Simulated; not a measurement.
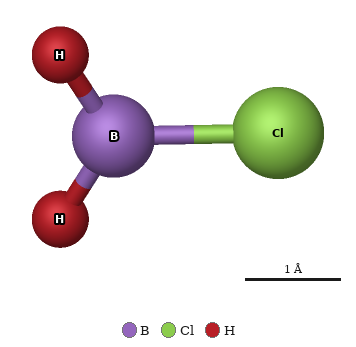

Figure 1. The starting structure (ball-and-stick view, seen at a tilt).

# Run report: BH₂Cl (charge +1), geometry relaxation

System: BH₂Cl, charge +1, multiplicity 2.
Method: wB97X-V/def2-SVP, UKS.

The geometry comes from this level: PBE0-D4/def2-TZVP. Figures and captions count atoms from 1; the log counts them from 0 in places.

Input file:
```yaml
crystal:
  periodic: [false, false, false]
  atoms:
    - {symbol: B, position_ang: [-0.116700, 0.021700, -0.075300]}
    - {symbol: Cl, position_ang: [1.365000, -0.395300, 0.721200]}
    - {symbol: H, position_ang: [-1.106200, -0.559500, 0.240400]}
    - {symbol: H, position_ang: [-0.086600, 0.872800, -0.906600]}
basis:
  gaussian:
    orbitals: def2-SVP
total_charge: 1
magnetization:
  spin_polarized: true
  initial_magnetization: 1
hamiltonian:
  xc: {name: wB97X-V}
relax: {}
```

Hardware: 1 thread of Arm Neoverse V1, 24 GiB of memory available, shared host.

Run as:
```bash
dft run input.yaml --threads 1 --pin off --max-ram 3480MiB --events-out events.jsonl --progress --plain --runs-dir runs
```

The program's output:
```
The last accepted step is kept in runs//last_step.txt (removed where the run ends without a failure and the disk answers)
Functional definition: wB97X-V
  name "wB97X-V"
  parameter omega = 0.3/bohr
  parameter cx = 0.167
  parameter cx1 = 0.603
  parameter cx2 = 1.194
  parameter css0 = 0.556
  parameter css1 = -0.257
  parameter cos0 = 1.219
  parameter cos1 = -1.850
  parameter b = 6.0
  parameter c = 0.01
  exchange = spin_sum(e_x_unif_sr(omega)*poly(b97_u_x, 1 - cx, cx1, cx2)) + cx*exact_x_sr(omega) + exact_x_lr(omega)
  correlation = spin_sum(e_c_pw_same_spin*poly(b97_u_same, css0, css1))
      + integral(e_c_pw_opposite_spin*poly(b97_u_opposite, cos0, cos1)) + vv10(b, c)
441 factors; integrals over basis functions are off by at most 2.6e-4 eV
139 factors; integrals over basis functions are off by at most 9.6e-7 eV
mean field evaluation 1: about -13212.7896 eV, gradient 1.3e1 eV
mean field evaluation 2: about -13213.2450 eV, gradient 1.1e1 eV
mean field evaluation 4: about -13213.9041 eV, gradient 8.4e-1 eV
mean field evaluation 8: about -13213.9457 eV, gradient 5.1e-2 eV
mean field evaluation 16: about -13213.9458 eV, gradient 6.8e-5 eV
mean field -13213.94578827 eV, -485.6035509849 hartree, gradient 7.1e-6 eV, S^2 0.755390; 2 other end points of the search recorded, 0 dependent functions left out
the calculation of the forces begins
reference -13213.94578717 eV, -485.6035509444 hartree; 12, 11 occupied and 30, 31 virtual orbitals, 441 factors
relax step   1: F+E_penalty+E_count = -13213.94578827 eV  Δ(F+E_penalty+E_count) = +0.000e0 eV  max|allowed force component| = 1.660e0 eV/Å  Δτ_max = 0.0000 Å  (65 SCF iters, accepted)
these checks for a lower state are left out or cut short: starts, cluster_reference, orbital_swaps, neighbouring_geometries, increment
441 factors; integrals over basis functions are off by at most 3.0e-4 eV
139 factors; integrals over basis functions are off by at most 9.9e-7 eV
mean field -13213.99601984 eV, -485.6053969610 hartree, gradient 2.4e-5 eV, S^2 0.755980; 0 other end points of the search recorded, 0 dependent functions left out
the calculation of the forces begins
reference -13213.99601875 eV, -485.6053969207 hartree; 12, 11 occupied and 30, 31 virtual orbitals, 441 factors
relax step   2: F+E_penalty+E_count = -13213.99601984 eV  Δ(F+E_penalty+E_count) = -5.023e-2 eV  max|allowed force component| = 1.107e0 eV/Å  Δτ_max = 0.0216 Å  (37 SCF iters, accepted)
these checks for a lower state are left out or cut short: starts, cluster_reference, orbital_swaps, neighbouring_geometries, increment
441 factors; integrals over basis functions are off by at most 3.1e-4 eV
139 factors; integrals over basis functions are off by at most 1.0e-6 eV
mean field evaluation 32: about -13214.0180 eV, gradient 1.4e-1 eV
mean field -13214.03711955 eV, -485.6069073476 hartree, gradient 1.6e-5 eV, S^2 0.757059; 0 other end points of the search recorded, 0 dependent functions left out
the calculation of the forces begins
reference -13214.03711848 eV, -485.6069073083 hartree; 12, 11 occupied and 30, 31 virtual orbitals, 441 factors
relax step   3: F+E_penalty+E_count = -13214.03711955 eV  Δ(F+E_penalty+E_count) = -4.110e-2 eV  max|allowed force component| = 2.948e-1 eV/Å  Δτ_max = 0.0494 Å  (36 SCF iters, accepted)
these checks for a lower state are left out or cut short: starts, cluster_reference, orbital_swaps, neighbouring_geometries, increment
441 factors; integrals over basis functions are off by at most 3.2e-4 eV
139 factors; integrals over basis functions are off by at most 1.1e-6 eV
mean field -13214.04427711 eV, -485.6071703828 hartree, gradient 1.8e-5 eV, S^2 0.757289; 0 other end points of the search recorded, 0 dependent functions left out
the calculation of the forces begins
reference -13214.04427604 eV, -485.6071703437 hartree; 12, 11 occupied and 30, 31 virtual orbitals, 441 factors
relax step   4: F+E_penalty+E_count = -13214.04427711 eV  Δ(F+E_penalty+E_count) = -7.158e-3 eV  max|allowed force component| = 2.226e-1 eV/Å  Δτ_max = 0.0134 Å  (36 SCF iters, accepted)
these checks for a lower state are left out or cut short: starts, cluster_reference, orbital_swaps, neighbouring_geometries, increment
441 factors; integrals over basis functions are off by at most 3.4e-4 eV
139 factors; integrals over basis functions are off by at most 1.1e-6 eV
mean field -13214.05456803 eV, -485.6075485672 hartree, gradient 2.5e-5 eV, S^2 0.757891; 0 other end points of the search recorded, 0 dependent functions left out
the calculation of the forces begins
reference -13214.05456699 eV, -485.6075485291 hartree; 12, 11 occupied and 30, 31 virtual orbitals, 441 factors
relax step   5: F+E_penalty+E_count = -13214.05456803 eV  Δ(F+E_penalty+E_count) = -1.029e-2 eV  max|allowed force component| = 6.315e-2 eV/Å  Δτ_max = 0.0458 Å  (35 SCF iters, accepted)
these checks for a lower state are left out or cut short: starts, cluster_reference, orbital_swaps, neighbouring_geometries, increment
441 factors; integrals over basis functions are off by at most 3.3e-4 eV
139 factors; integrals over basis functions are off by at most 1.1e-6 eV
mean field -13214.05540251 eV, -485.6075792336 hartree, gradient 2.6e-5 eV, S^2 0.757883; 0 other end points of the search recorded, 0 dependent functions left out
the calculation of the forces begins
reference -13214.05540147 eV, -485.6075791957 hartree; 12, 11 occupied and 30, 31 virtual orbitals, 441 factors
relax step   6: F+E_penalty+E_count = -13214.05540251 eV  Δ(F+E_penalty+E_count) = -8.345e-4 eV  max|allowed force component| = 1.913e-2 eV/Å  Δτ_max = 0.0140 Å  (31 SCF iters, accepted)
these checks for a lower state are left out or cut short: starts, cluster_reference, orbital_swaps, neighbouring_geometries, increment
441 factors; integrals over basis functions are off by at most 3.3e-4 eV
139 factors; integrals over basis functions are off by at most 1.1e-6 eV
mean field -13214.05547602 eV, -485.6075819353 hartree, gradient 2.3e-5 eV, S^2 0.757872; 0 other end points of the search recorded, 0 dependent functions left out
the calculation of the forces begins
reference -13214.05547499 eV, -485.6075818975 hartree; 12, 11 occupied and 30, 31 virtual orbitals, 441 factors
relax step   7: F+E_penalty+E_count = -13214.05547602 eV  Δ(F+E_penalty+E_count) = -7.352e-5 eV  max|allowed force component| = 8.207e-4 eV/Å  Δτ_max = 0.0057 Å  (29 SCF iters, accepted)
441 factors; integrals over basis functions are off by at most 3.3e-4 eV
139 factors; integrals over basis functions are off by at most 1.1e-6 eV
mean field evaluation 64: about -13214.0368 eV, gradient 8.8e-2 eV
```

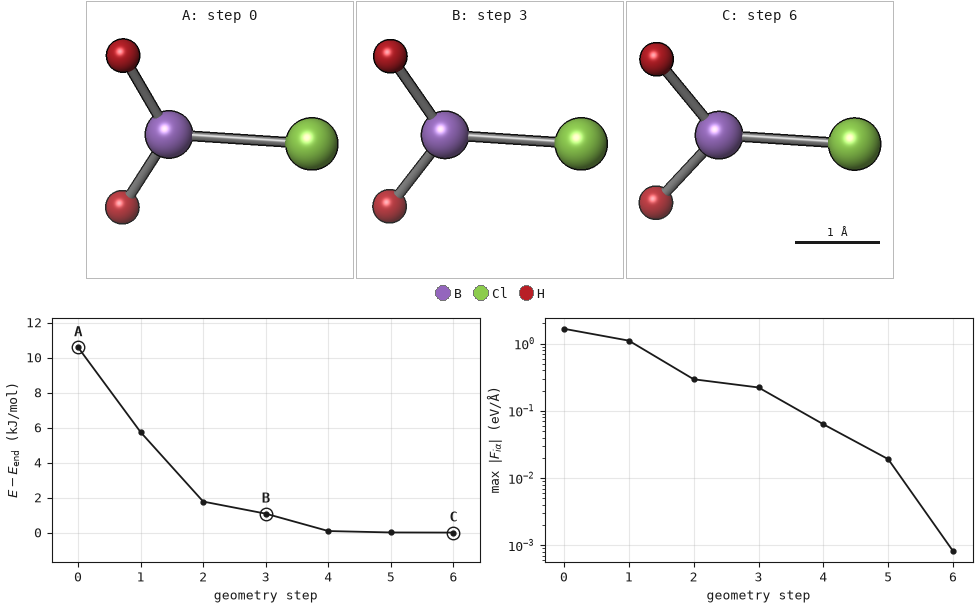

Figure 2. Frames of the relaxation (ball-and-stick view, seen at a tilt) above the curves, on which the letters mark them (the first geometry is step 0 here and step 1 in the log).

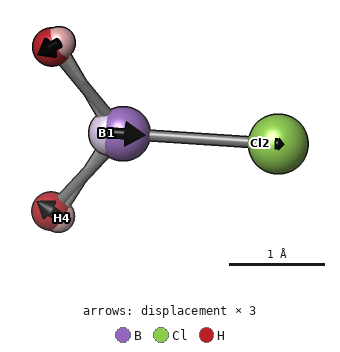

Figure 3. Start (faint) and end (solid) with the displacements as black arrows, magnified 3 times (ball-and-stick view, seen at a tilt). The two geometries are laid on each other by the best rigid fit. After 6 geometry steps the energy has fallen by 10.6 kJ/mol. The largest force component goes from 1.7 to 0.00082 eV/Å. The largest move after the best rigid fit is that of B1, 0.12 Å. Largest moves by element: B 0.12 Å, H 0.10 Å, Cl 0.03 Å. Among the contacts that change: B1–Cl2 1.733 → 1.645 Å, B1–H3 1.190 → 1.252 Å. Among the angles that change: H3–B1–H4 123.7° → 105.0°, Cl2–B1–H3 118.1° → 127.5°. (Atoms are counted from 1 in the order of the input.)

```
mean field -13214.05547602 eV, -485.6075819353 hartree, gradient 2.3e-5 eV, S^2 0.757872; 1 other end points of the search recorded, 0 dependent functions left out
the calculation of the forces begins
reference -13214.05547499 eV, -485.6075818975 hartree; 12, 11 occupied and 30, 31 virtual orbitals, 441 factors
Total energy: -13214.05547499 eV, -485.6075818975 hartree
Atom 0 at    -0.012102    -0.007771    -0.019057 Å, force     0.000595    -0.000114     0.000402 eV/Å
Atom 1 at     1.394143    -0.403351     0.737042 Å, force     0.000070    -0.000034     0.000009 eV/Å
Atom 2 at    -1.145691    -0.502284     0.173563 Å, force    -0.000821    -0.000606     0.000338 eV/Å
Atom 3 at    -0.180849     0.853106    -0.911848 Å, force     0.000156     0.000754    -0.000749 eV/Å
Dipole moment:    -0.591544     0.166400    -0.318053 e Å
```

Trajectory as extended XYZ (Å, eV, eV/Å), 7 frames, from step=1 to step=7:
```
4
Properties=species:S:1:pos:R:3:forces:R:3 step=1 energy=-13213.94579
B    -0.1167    0.0217   -0.0753    1.6600  -0.4686   0.8938
Cl    1.3650   -0.3953    0.7212   -0.8867   0.2495  -0.4766
H    -1.1062   -0.5595    0.2404   -0.7650  -0.4227   0.2178
H    -0.0866    0.8728   -0.9066   -0.0083   0.6419  -0.6350
4
Properties=species:S:1:pos:R:3:forces:R:3 step=2 energy=-13213.99602
B    -0.1056    0.0186   -0.0693    1.1066  -0.3119   0.5951
Cl    1.3600   -0.3939    0.7185   -0.6974   0.1963  -0.3749
H    -1.1196   -0.5731    0.2504   -0.3199  -0.1044   0.0198
H    -0.0793    0.8882   -0.9199   -0.0892   0.2200  -0.2401
4
Properties=species:S:1:pos:R:3:forces:R:3 step=3 energy=-13214.03712
B    -0.0637    0.0077   -0.0456    0.1109  -0.0377   0.0518
Cl    1.3499   -0.3913    0.7128    0.2948  -0.0811   0.1608
H    -1.1237   -0.5524    0.2281   -0.2715  -0.0372  -0.0289
H    -0.1071    0.8757   -0.9156   -0.1341   0.1560  -0.1836
4
Properties=species:S:1:pos:R:3:forces:R:3 step=4 energy=-13214.04428
B    -0.0536    0.0042   -0.0409    0.0710  -0.0222   0.0354
Cl    1.3588   -0.3936    0.7178    0.2226  -0.0620   0.1205
H    -1.1295   -0.5444    0.2191   -0.1871  -0.0145  -0.0326
H    -0.1202    0.8734   -0.9163   -0.1065   0.0987  -0.1233
4
Properties=species:S:1:pos:R:3:forces:R:3 step=5 energy=-13214.05457
B    -0.0212   -0.0052   -0.0240   -0.0292   0.0085  -0.0153
Cl    1.3881   -0.4017    0.7338   -0.0176   0.0049  -0.0096
H    -1.1467   -0.5164    0.1872    0.0632   0.0492  -0.0323
H    -0.1648    0.8630   -0.9174   -0.0163  -0.0626   0.0572
4
Properties=species:S:1:pos:R:3:forces:R:3 step=6 energy=-13214.05540
B    -0.0146   -0.0070   -0.0204   -0.0107   0.0030  -0.0058
Cl    1.3924   -0.4029    0.7361   -0.0043   0.0012  -0.0023
H    -1.1461   -0.5064    0.1775    0.0191   0.0142  -0.0090
H    -0.1762    0.8560   -0.9135   -0.0041  -0.0184   0.0172
4
Properties=species:S:1:pos:R:3:forces:R:3 step=7 energy=-13214.05548
B    -0.0121   -0.0078   -0.0191    0.0006  -0.0001   0.0004
Cl    1.3941   -0.4034    0.7370    0.0001   0.0000   0.0000
H    -1.1457   -0.5023    0.1736   -0.0008  -0.0006   0.0003
H    -0.1808    0.8531   -0.9118    0.0002   0.0008  -0.0007
```

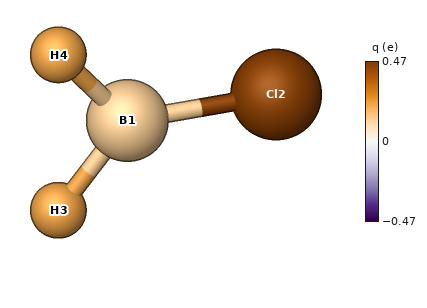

Figure 4. Mulliken charges, as the colour of each atom (ball-and-stick view, seen at a tilt; atoms are numbered from 1 in the order of the input). By element: B +0.13, Cl +0.44 and H +0.22 e.

Key numbers:

```csv
quantity,value
outcome,converged
total energy,−485.607582 hartree
basis functions,42
largest force,0.001 eV/Å
⟨S²⟩,0.758
SCF solution under orbital rotations,stable
wall time,35 s
peak memory,0.15 GiB
```
